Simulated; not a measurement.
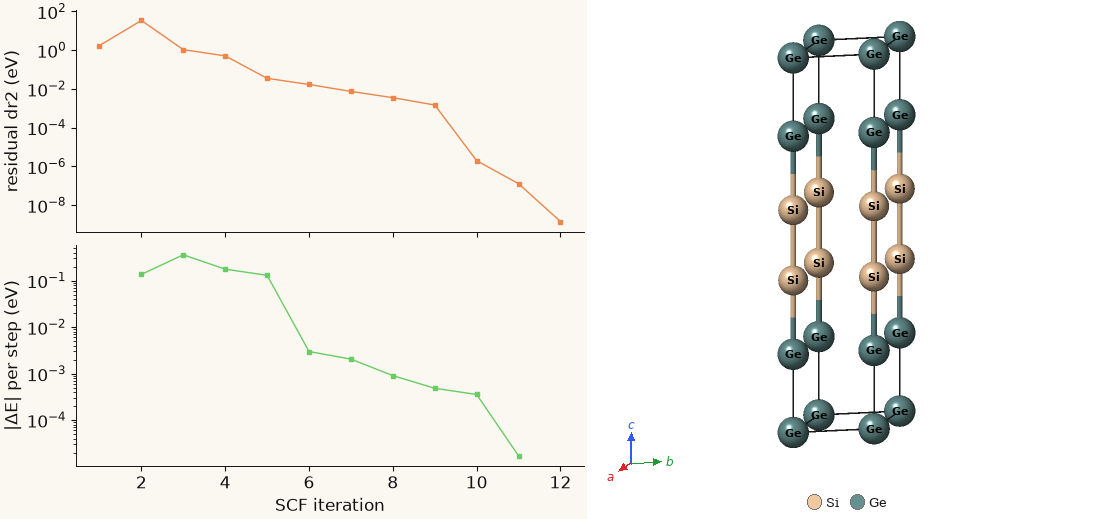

Beside the plot: the structure in its conventional cell.

The plot shows the SCF iterations of a calculation: density residual dr2, step-to-step change of the Harris–Foulkes energy. Energy differences below 3 × 10⁻⁶ eV aren't drawn. The starting density is a sum of atomic densities corrected by a trained network.

Si2Ge3 (5 atoms in the cell), run with an electronic-structure code.

```
crystal:
  lattice:
    - [2.799098037, 0.0, 0.0]
    - [-1.3995490185, 2.4240900077, 0.0]
    - [0.0, 0.0, 13.0244339938]
  atoms:
    - { symbol: Si, position: [0.0, 0.0, 0.593921993] }
    - { symbol: Si, position: [0.0, 0.0, 0.406078007] }
    - { symbol: Ge, position: [0.0, 0.0, 0.7909895091] }
    - { symbol: Ge, position: [0.0, 0.0, 0.0] }
    - { symbol: Ge, position: [0.0, 0.0, 0.2090104909] }
basis:
  ecutwfc: 420
kpoints:
  mp_grid: { grid: [1, 1, 1] }
hamiltonian:
  xc: pbe
scf:
  occupations: { method: gaussian, width: 0.1 }
  max_iter: 100
output:
  forces: true
  eigenvalues: true
  stress: true
```

Command:
```bash
dft run input.yaml --threads 1 --pin off --max-ram 2560MiB --backend cpu --events-out ev --progress --plain --runs-dir out
```

### How did this run end?

The run converged; it took 12 iterations. The residual comes down, with one marked jump up, by a factor of about 20, at step 2.

### Read the residual at the first and at the last step drawn.

It starts near 2 and ends near 10⁻⁹ eV.

### Is anything amiss with this input?

The input holds a fault (one k-point for a small cell). The SCF closed all the same, which doesn't make the results meaningful for the real system.

Timing: the run behind this (5 atoms in its input) took 1.4 s of wall time on one thread of Intel Xeon at 2.7 GHz, with a peak memory of 0.31 GiB. The host was shared with other jobs. The program was a development build.
